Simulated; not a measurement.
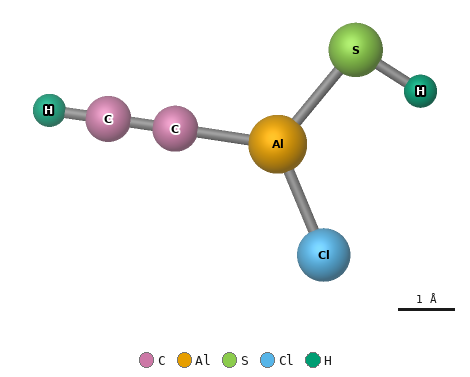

The starting structure (ball-and-stick view, seen at a tilt). Sticks mark near contacts. Bond lengths as drawn: Al–C 1.88 Å, Al–Cl 2.17 Å, Al–S 2.22 Å, C–C 1.23 Å, C–H 1.08 Å and H–S 1.39 Å.

**Molecular dynamics of C2H2AlClS (part 1 of 2)**

- system: C2H2AlClS
- method: RKS LDA/6-31G

It belongs to a series of runs on one base structure; here: dynamics from the start.

**Input file**
```yaml
crystal:
  periodic: [false, false, false]
  atoms:
    - { symbol: C, position_ang: [1.909054, 0.872605, 1.313475] }
    - { symbol: C, position_ang: [0.967138, 0.516897, 0.609696] }
    - { symbol: Al, position_ang: [-0.476714, -0.016817, -0.470627] }
    - { symbol: S, position_ang: [-1.496016, -1.963177, -0.139167] }
    - { symbol: Cl, position_ang: [-1.205263, 1.248741, -2.082203] }
    - { symbol: H, position_ang: [2.736426, 1.185105, 1.931833] }
    - { symbol: H, position_ang: [-2.434624, -1.843364, -1.163008] }
basis:
  gaussian: { orbitals: "6-31G" }
hamiltonian:
  xc: lda
md:
  timestep: 0.25
  n_steps: 100
  ensemble: nve_milne
  temperature: 300.0
  initial_velocities: maxwell_boltzmann
  seed: 85936
scf:
  lower_state_search: "off"
```

Launched with:
```bash
dft run input.yaml --threads 1 --pin off --max-ram 2048MiB --backend cpu --events-out ev --progress --plain --runs-dir out
```

**What the program printed**
```
Engine: dft, x86_64-unknown-linux-gnu
Functional definition: SPW92
  exchange = slater_x
  correlation = pw_c
these checks for a lower state are left out or cut short: stability, starts, cluster_reference, orbital_swaps, neighbouring_geometries, increment
784 factors; integrals over basis functions are off by at most 1.6e-4 eV
mean field evaluation 1: about -31927.0031 eV, gradient 4.4e1 eV
mean field evaluation 2: about -31915.7371 eV, gradient 7.2e1 eV
mean field evaluation 4: about -31932.6889 eV, gradient 1.1e1 eV
mean field evaluation 8: about -31933.0328 eV, gradient 1.5e-1 eV
mean field evaluation 16: about -31933.0329 eV, gradient 6.9e-7 eV
mean field -31933.03291258 eV, -1173.5173145500 hartree, gradient 1.0e-6 eV, S^2 0.000000; 0 other end points of the search recorded, 0 dependent functions left out
the calculation of the forces begins
reference -31933.03295039 eV, -1173.5173159396 hartree; 30, 30 occupied and 31, 31 virtual orbitals, 784 factors
md step     0: t =     0.00 fs  T =   300.0 K  F+E_penalty+E_count = -31933.03291258 eV  E_kin = 0.193890 eV  conserved = -31932.83902258 eV  (15 SCF iters)
these checks for a lower state are left out or cut short: stability, starts, cluster_reference, orbital_swaps, neighbouring_geometries, increment
784 factors; integrals over basis functions are off by at most 1.5e-4 eV
mean field -31933.03234385 eV, -1173.5172936499 hartree, gradient 8.4e-7 eV, S^2 0.000000; 0 other end points of the search recorded, 0 dependent functions left out
the calculation of the forces begins
reference -31933.03238167 eV, -1173.5172950397 hartree; 30, 30 occupied and 31, 31 virtual orbitals, 784 factors
md step     1: t =     0.25 fs  T =   299.1 K  F+E_penalty+E_count = -31933.03234385 eV  E_kin = 0.193322 eV  conserved = -31932.83902176 eV  (15 SCF iters)
[... from here on the SCF iterations and repeated set-up lines of each step are left out, up to the last step ...]
md step     2: t =     0.50 fs  T =   296.5 K  F+E_penalty+E_count = -31933.03068051 eV  E_kin = 0.191658 eV  conserved = -31932.83902217 eV  (15 SCF iters)
md step     3: t =     0.75 fs  T =   292.4 K  F+E_penalty+E_count = -31933.02799004 eV  E_kin = 0.188967 eV  conserved = -31932.83902306 eV  (15 SCF iters)
md step     4: t =     1.00 fs  T =   286.8 K  F+E_penalty+E_count = -31933.02439078 eV  E_kin = 0.185368 eV  conserved = -31932.83902247 eV  (15 SCF iters)
md step     5: t =     1.25 fs  T =   280.1 K  F+E_penalty+E_count = -31933.02004698 eV  E_kin = 0.181025 eV  conserved = -31932.83902231 eV  (15 SCF iters)
md step     6: t =     1.50 fs  T =   272.5 K  F+E_penalty+E_count = -31933.01516250 eV  E_kin = 0.176139 eV  conserved = -31932.83902316 eV  (14 SCF iters)
md step     7: t =     1.75 fs  T =   264.5 K  F+E_penalty+E_count = -31933.00996960 eV  E_kin = 0.170947 eV  conserved = -31932.83902259 eV  (14 SCF iters)
md step     8: t =     2.00 fs  T =   256.4 K  F+E_penalty+E_count = -31933.00471632 eV  E_kin = 0.165694 eV  conserved = -31932.83902249 eV  (14 SCF iters)
md step     9: t =     2.25 fs  T =   248.5 K  F+E_penalty+E_count = -31932.99965211 eV  E_kin = 0.160629 eV  conserved = -31932.83902351 eV  (14 SCF iters)
md step    10: t =     2.50 fs  T =   241.4 K  F+E_penalty+E_count = -31932.99501021 eV  E_kin = 0.155987 eV  conserved = -31932.83902311 eV  (14 SCF iters)
md step    11: t =     2.75 fs  T =   235.1 K  F+E_penalty+E_count = -31932.99099549 eV  E_kin = 0.151972 eV  conserved = -31932.83902306 eV  (13 SCF iters)
md step    12: t =     3.00 fs  T =   230.2 K  F+E_penalty+E_count = -31932.98776944 eV  E_kin = 0.148746 eV  conserved = -31932.83902337 eV  (14 SCF iters)
md step    13: t =     3.25 fs  T =   226.5 K  F+E_penalty+E_count = -31932.98543996 eV  E_kin = 0.146417 eV  conserved = -31932.83902321 eV  (13 SCF iters)
md step    14: t =     3.50 fs  T =   224.4 K  F+E_penalty+E_count = -31932.98405560 eV  E_kin = 0.145032 eV  conserved = -31932.83902323 eV  (14 SCF iters)
md step    15: t =     3.75 fs  T =   223.7 K  F+E_penalty+E_count = -31932.98360350 eV  E_kin = 0.144580 eV  conserved = -31932.83902319 eV  (13 SCF iters)
md step    16: t =     4.00 fs  T =   224.3 K  F+E_penalty+E_count = -31932.98401186 eV  E_kin = 0.144989 eV  conserved = -31932.83902327 eV  (13 SCF iters)
md step    17: t =     4.25 fs  T =   226.1 K  F+E_penalty+E_count = -31932.98515713 eV  E_kin = 0.146134 eV  conserved = -31932.83902306 eV  (13 SCF iters)
md step    18: t =     4.50 fs  T =   228.8 K  F+E_penalty+E_count = -31932.98687491 eV  E_kin = 0.147852 eV  conserved = -31932.83902264 eV  (14 SCF iters)
md step    19: t =     4.75 fs  T =   232.0 K  F+E_penalty+E_count = -31932.98897098 eV  E_kin = 0.149948 eV  conserved = -31932.83902299 eV  (14 SCF iters)
md step    20: t =     5.00 fs  T =   235.5 K  F+E_penalty+E_count = -31932.99123625 eV  E_kin = 0.152213 eV  conserved = -31932.83902306 eV  (14 SCF iters)
md step    21: t =     5.25 fs  T =   239.0 K  F+E_penalty+E_count = -31932.99345972 eV  E_kin = 0.154437 eV  conserved = -31932.83902232 eV  (14 SCF iters)
md step    22: t =     5.50 fs  T =   242.0 K  F+E_penalty+E_count = -31932.99544153 eV  E_kin = 0.156419 eV  conserved = -31932.83902288 eV  (14 SCF iters)
md step    23: t =     5.75 fs  T =   244.4 K  F+E_penalty+E_count = -31932.99700282 eV  E_kin = 0.157980 eV  conserved = -31932.83902298 eV  (14 SCF iters)
md step    24: t =     6.00 fs  T =   246.0 K  F+E_penalty+E_count = -31932.99799455 eV  E_kin = 0.158972 eV  conserved = -31932.83902220 eV  (14 SCF iters)
md step    25: t =     6.25 fs  T =   246.4 K  F+E_penalty+E_count = -31932.99830280 eV  E_kin = 0.159280 eV  conserved = -31932.83902287 eV  (14 SCF iters)
md step    26: t =     6.50 fs  T =   245.8 K  F+E_penalty+E_count = -31932.99785204 eV  E_kin = 0.158829 eV  conserved = -31932.83902299 eV  (14 SCF iters)
md step    27: t =     6.75 fs  T =   243.8 K  F+E_penalty+E_count = -31932.99660574 eV  E_kin = 0.157584 eV  conserved = -31932.83902215 eV  (14 SCF iters)
md step    28: t =     7.00 fs  T =   240.7 K  F+E_penalty+E_count = -31932.99456515 eV  E_kin = 0.155542 eV  conserved = -31932.83902287 eV  (14 SCF iters)
md step    29: t =     7.25 fs  T =   236.3 K  F+E_penalty+E_count = -31932.99176642 eV  E_kin = 0.152743 eV  conserved = -31932.83902299 eV  (14 SCF iters)
md step    30: t =     7.50 fs  T =   230.9 K  F+E_penalty+E_count = -31932.98827647 eV  E_kin = 0.149254 eV  conserved = -31932.83902219 eV  (14 SCF iters)
md step    31: t =     7.75 fs  T =   224.6 K  F+E_penalty+E_count = -31932.98418830 eV  E_kin = 0.145165 eV  conserved = -31932.83902288 eV  (14 SCF iters)
md step    32: t =     8.00 fs  T =   217.5 K  F+E_penalty+E_count = -31932.97961540 eV  E_kin = 0.140592 eV  conserved = -31932.83902298 eV  (14 SCF iters)
md step    33: t =     8.25 fs  T =   209.9 K  F+E_penalty+E_count = -31932.97468721 eV  E_kin = 0.135664 eV  conserved = -31932.83902320 eV  (14 SCF iters)
md step    34: t =     8.50 fs  T =   201.9 K  F+E_penalty+E_count = -31932.96954027 eV  E_kin = 0.130516 eV  conserved = -31932.83902385 eV  (14 SCF iters)
md step    35: t =     8.75 fs  T =   193.9 K  F+E_penalty+E_count = -31932.96431757 eV  E_kin = 0.125294 eV  conserved = -31932.83902398 eV  (14 SCF iters)
md step    36: t =     9.00 fs  T =   185.9 K  F+E_penalty+E_count = -31932.95916034 eV  E_kin = 0.120137 eV  conserved = -31932.83902350 eV  (14 SCF iters)
md step    37: t =     9.25 fs  T =   178.2 K  F+E_penalty+E_count = -31932.95420435 eV  E_kin = 0.115181 eV  conserved = -31932.83902379 eV  (14 SCF iters)
md step    38: t =     9.50 fs  T =   171.1 K  F+E_penalty+E_count = -31932.94957536 eV  E_kin = 0.110552 eV  conserved = -31932.83902384 eV  (14 SCF iters)
md step    39: t =     9.75 fs  T =   164.6 K  F+E_penalty+E_count = -31932.94538499 eV  E_kin = 0.106361 eV  conserved = -31932.83902356 eV  (14 SCF iters)
md step    40: t =    10.00 fs  T =   158.9 K  F+E_penalty+E_count = -31932.94172800 eV  E_kin = 0.102704 eV  conserved = -31932.83902370 eV  (14 SCF iters)
md step    41: t =    10.25 fs  T =   154.2 K  F+E_penalty+E_count = -31932.93867882 eV  E_kin = 0.099655 eV  conserved = -31932.83902372 eV  (14 SCF iters)
md step    42: t =    10.50 fs  T =   150.5 K  F+E_penalty+E_count = -31932.93628942 eV  E_kin = 0.097266 eV  conserved = -31932.83902373 eV  (14 SCF iters)
md step    43: t =    10.75 fs  T =   147.9 K  F+E_penalty+E_count = -31932.93458801 eV  E_kin = 0.095564 eV  conserved = -31932.83902365 eV  (14 SCF iters)
md step    44: t =    11.00 fs  T =   146.3 K  F+E_penalty+E_count = -31932.93357743 eV  E_kin = 0.094554 eV  conserved = -31932.83902363 eV  (13 SCF iters)
md step    45: t =    11.25 fs  T =   145.8 K  F+E_penalty+E_count = -31932.93323524 eV  E_kin = 0.094211 eV  conserved = -31932.83902402 eV  (13 SCF iters)
md step    46: t =    11.50 fs  T =   146.2 K  F+E_penalty+E_count = -31932.93351389 eV  E_kin = 0.094490 eV  conserved = -31932.83902371 eV  (14 SCF iters)
md step    47: t =    11.75 fs  T =   147.5 K  F+E_penalty+E_count = -31932.93434239 eV  E_kin = 0.095319 eV  conserved = -31932.83902368 eV  (14 SCF iters)
md step    48: t =    12.00 fs  T =   149.5 K  F+E_penalty+E_count = -31932.93562820 eV  E_kin = 0.096604 eV  conserved = -31932.83902422 eV  (14 SCF iters)
md step    49: t =    12.25 fs  T =   152.0 K  F+E_penalty+E_count = -31932.93726068 eV  E_kin = 0.098237 eV  conserved = -31932.83902376 eV  (14 SCF iters)
md step    50: t =    12.50 fs  T =   154.9 K  F+E_penalty+E_count = -31932.93911478 eV  E_kin = 0.100091 eV  conserved = -31932.83902370 eV  (14 SCF iters)
md step    51: t =    12.75 fs  T =   157.9 K  F+E_penalty+E_count = -31932.94105637 eV  E_kin = 0.102032 eV  conserved = -31932.83902436 eV  (14 SCF iters)
md step    52: t =    13.00 fs  T =   160.8 K  F+E_penalty+E_count = -31932.94294813 eV  E_kin = 0.103924 eV  conserved = -31932.83902369 eV  (14 SCF iters)
md step    53: t =    13.25 fs  T =   163.4 K  F+E_penalty+E_count = -31932.94465562 eV  E_kin = 0.105632 eV  conserved = -31932.83902360 eV  (14 SCF iters)
md step    54: t =    13.50 fs  T =   165.6 K  F+E_penalty+E_count = -31932.94605441 eV  E_kin = 0.107030 eV  conserved = -31932.83902438 eV  (14 SCF iters)
md step    55: t =    13.75 fs  T =   167.1 K  F+E_penalty+E_count = -31932.94703713 eV  E_kin = 0.108014 eV  conserved = -31932.83902362 eV  (14 SCF iters)
md step    56: t =    14.00 fs  T =   167.9 K  F+E_penalty+E_count = -31932.94751978 eV  E_kin = 0.108496 eV  conserved = -31932.83902353 eV  (14 SCF iters)
md step    57: t =    14.25 fs  T =   167.8 K  F+E_penalty+E_count = -31932.94744779 eV  E_kin = 0.108423 eV  conserved = -31932.83902443 eV  (15 SCF iters)
md step    58: t =    14.50 fs  T =   166.8 K  F+E_penalty+E_count = -31932.94680025 eV  E_kin = 0.107777 eV  conserved = -31932.83902366 eV  (15 SCF iters)
md step    59: t =    14.75 fs  T =   164.9 K  F+E_penalty+E_count = -31932.94559273 eV  E_kin = 0.106569 eV  conserved = -31932.83902358 eV  (15 SCF iters)
md step    60: t =    15.00 fs  T =   162.2 K  F+E_penalty+E_count = -31932.94387759 eV  E_kin = 0.104853 eV  conserved = -31932.83902449 eV  (15 SCF iters)
md step    61: t =    15.25 fs  T =   158.9 K  F+E_penalty+E_count = -31932.94174127 eV  E_kin = 0.102717 eV  conserved = -31932.83902379 eV  (14 SCF iters)
md step    62: t =    15.50 fs  T =   155.2 K  F+E_penalty+E_count = -31932.93929990 eV  E_kin = 0.100276 eV  conserved = -31932.83902371 eV  (14 SCF iters)
md step    63: t =    15.75 fs  T =   151.1 K  F+E_penalty+E_count = -31932.93669158 eV  E_kin = 0.097667 eV  conserved = -31932.83902442 eV  (14 SCF iters)
md step    64: t =    16.00 fs  T =   147.1 K  F+E_penalty+E_count = -31932.93406632 eV  E_kin = 0.095042 eV  conserved = -31932.83902388 eV  (14 SCF iters)
md step    65: t =    16.25 fs  T =   143.2 K  F+E_penalty+E_count = -31932.93157594 eV  E_kin = 0.092552 eV  conserved = -31932.83902420 eV  (14 SCF iters)
md step    66: t =    16.50 fs  T =   139.8 K  F+E_penalty+E_count = -31932.92936090 eV  E_kin = 0.090336 eV  conserved = -31932.83902462 eV  (14 SCF iters)
md step    67: t =    16.75 fs  T =   137.0 K  F+E_penalty+E_count = -31932.92754163 eV  E_kin = 0.088517 eV  conserved = -31932.83902429 eV  (14 SCF iters)
md step    68: t =    17.00 fs  T =   134.9 K  F+E_penalty+E_count = -31932.92620812 eV  E_kin = 0.087184 eV  conserved = -31932.83902427 eV  (14 SCF iters)
md step    69: t =    17.25 fs  T =   133.7 K  F+E_penalty+E_count = -31932.92541389 eV  E_kin = 0.086389 eV  conserved = -31932.83902441 eV  (14 SCF iters)
md step    70: t =    17.50 fs  T =   133.3 K  F+E_penalty+E_count = -31932.92517267 eV  E_kin = 0.086148 eV  conserved = -31932.83902432 eV  (14 SCF iters)
md step    71: t =    17.75 fs  T =   133.7 K  F+E_penalty+E_count = -31932.92545934 eV  E_kin = 0.086435 eV  conserved = -31932.83902460 eV  (14 SCF iters)
md step    72: t =    18.00 fs  T =   134.9 K  F+E_penalty+E_count = -31932.92621220 eV  E_kin = 0.087188 eV  conserved = -31932.83902421 eV  (14 SCF iters)
md step    73: t =    18.25 fs  T =   136.7 K  F+E_penalty+E_count = -31932.92734239 eV  E_kin = 0.088318 eV  conserved = -31932.83902434 eV  (14 SCF iters)
md step    74: t =    18.50 fs  T =   138.8 K  F+E_penalty+E_count = -31932.92873997 eV  E_kin = 0.089716 eV  conserved = -31932.83902433 eV  (14 SCF iters)
md step    75: t =    18.75 fs  T =   141.2 K  F+E_penalty+E_count = -31932.93028503 eV  E_kin = 0.091261 eV  conserved = -31932.83902398 eV  (14 SCF iters)
md step    76: t =    19.00 fs  T =   143.6 K  F+E_penalty+E_count = -31932.93185685 eV  E_kin = 0.092833 eV  conserved = -31932.83902434 eV  (14 SCF iters)
md step    77: t =    19.25 fs  T =   145.9 K  F+E_penalty+E_count = -31932.93334313 eV  E_kin = 0.094319 eV  conserved = -31932.83902426 eV  (14 SCF iters)
md step    78: t =    19.50 fs  T =   148.0 K  F+E_penalty+E_count = -31932.93464730 eV  E_kin = 0.095624 eV  conserved = -31932.83902371 eV  (14 SCF iters)
md step    79: t =    19.75 fs  T =   149.6 K  F+E_penalty+E_count = -31932.93569304 eV  E_kin = 0.096669 eV  conserved = -31932.83902426 eV  (14 SCF iters)
md step    80: t =    20.00 fs  T =   150.7 K  F+E_penalty+E_count = -31932.93642795 eV  E_kin = 0.097404 eV  conserved = -31932.83902429 eV  (14 SCF iters)
md step    81: t =    20.25 fs  T =   151.3 K  F+E_penalty+E_count = -31932.93682404 eV  E_kin = 0.097800 eV  conserved = -31932.83902362 eV  (14 SCF iters)
md step    82: t =    20.50 fs  T =   151.4 K  F+E_penalty+E_count = -31932.93687676 eV  E_kin = 0.097852 eV  conserved = -31932.83902431 eV  (14 SCF iters)
md step    83: t =    20.75 fs  T =   151.0 K  F+E_penalty+E_count = -31932.93660242 eV  E_kin = 0.097578 eV  conserved = -31932.83902435 eV  (14 SCF iters)
md step    84: t =    21.00 fs  T =   150.1 K  F+E_penalty+E_count = -31932.93603484 eV  E_kin = 0.097011 eV  conserved = -31932.83902364 eV  (14 SCF iters)
md step    85: t =    21.25 fs  T =   148.8 K  F+E_penalty+E_count = -31932.93522110 eV  E_kin = 0.096197 eV  conserved = -31932.83902432 eV  (14 SCF iters)
md step    86: t =    21.50 fs  T =   147.3 K  F+E_penalty+E_count = -31932.93421731 eV  E_kin = 0.095193 eV  conserved = -31932.83902436 eV  (14 SCF iters)
md step    87: t =    21.75 fs  T =   145.5 K  F+E_penalty+E_count = -31932.93308447 eV  E_kin = 0.094061 eV  conserved = -31932.83902366 eV  (14 SCF iters)
md step    88: t =    22.00 fs  T =   143.7 K  F+E_penalty+E_count = -31932.93188473 eV  E_kin = 0.092860 eV  conserved = -31932.83902423 eV  (14 SCF iters)
md step    89: t =    22.25 fs  T =   141.8 K  F+E_penalty+E_count = -31932.93067846 eV  E_kin = 0.091654 eV  conserved = -31932.83902426 eV  (14 SCF iters)
md step    90: t =    22.50 fs  T =   140.0 K  F+E_penalty+E_count = -31932.92952118 eV  E_kin = 0.090498 eV  conserved = -31932.83902364 eV  (14 SCF iters)
md step    91: t =    22.75 fs  T =   138.4 K  F+E_penalty+E_count = -31932.92846216 eV  E_kin = 0.089438 eV  conserved = -31932.83902418 eV  (14 SCF iters)
md step    92: t =    23.00 fs  T =   137.0 K  F+E_penalty+E_count = -31932.92754263 eV  E_kin = 0.088518 eV  conserved = -31932.83902420 eV  (14 SCF iters)
md step    93: t =    23.25 fs  T =   135.8 K  F+E_penalty+E_count = -31932.92679486 eV  E_kin = 0.087771 eV  conserved = -31932.83902358 eV  (14 SCF iters)
md step    94: t =    23.50 fs  T =   135.0 K  F+E_penalty+E_count = -31932.92624235 eV  E_kin = 0.087218 eV  conserved = -31932.83902387 eV  (14 SCF iters)
md step    95: t =    23.75 fs  T =   134.4 K  F+E_penalty+E_count = -31932.92589869 eV  E_kin = 0.086875 eV  conserved = -31932.83902388 eV  (14 SCF iters)
md step    96: t =    24.00 fs  T =   134.2 K  F+E_penalty+E_count = -31932.92576768 eV  E_kin = 0.086744 eV  conserved = -31932.83902360 eV  (14 SCF iters)
md step    97: t =    24.25 fs  T =   134.3 K  F+E_penalty+E_count = -31932.92584384 eV  E_kin = 0.086820 eV  conserved = -31932.83902383 eV  (14 SCF iters)
md step    98: t =    24.50 fs  T =   134.7 K  F+E_penalty+E_count = -31932.92611187 eV  E_kin = 0.087088 eV  conserved = -31932.83902379 eV  (14 SCF iters)
md step    99: t =    24.75 fs  T =   135.4 K  F+E_penalty+E_count = -31932.92654737 eV  E_kin = 0.087524 eV  conserved = -31932.83902371 eV  (14 SCF iters)
these checks for a lower state are left out or cut short: stability, starts, cluster_reference, orbital_swaps, neighbouring_geometries, increment
784 factors; integrals over basis functions are off by at most 1.6e-4 eV
mean field -31932.92711696 eV, -1173.5134266327 hartree, gradient 1.4e-6 eV, S^2 0.000000; 0 other end points of the search recorded, 0 dependent functions left out
the calculation of the forces begins
reference -31932.92715499 eV, -1173.5134280306 hartree; 30, 30 occupied and 31, 31 virtual orbitals, 784 factors
md step   100: t =    25.00 fs  T =   136.3 K  F+E_penalty+E_count = -31932.92711696 eV  E_kin = 0.088093 eV  conserved = -31932.83902371 eV  (14 SCF iters)
```

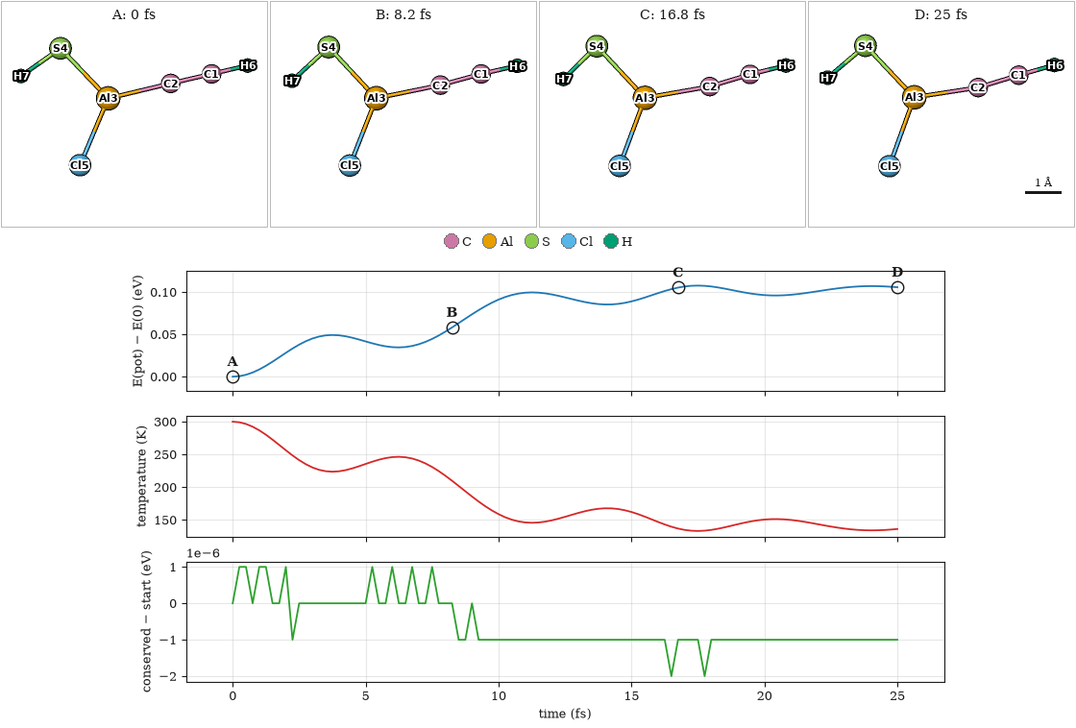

Frames of the molecular dynamics (ball-and-stick, seen at an oblique angle) above the curves, on which the letters mark them. The trajectory kept here has 101 frames over 25 fs. The temperature starts at 300 K, ranges from 133 to 300 K and averages 147 K over the second half. The potential energy ends 0.106 eV above its first value. The conserved quantity stays within 3e-06 eV. After an unweighted best fit of the last frame on the first, the root-mean-square displacement is 0.10 Å.

The LDA/6-31G dynamics run behind this (7 atoms in its input) took 2.5 min on one thread of AMD EPYC 7B13 (Zen 3), with a peak memory of 0.11 GiB. The host was shared with other jobs. The program was a development build.
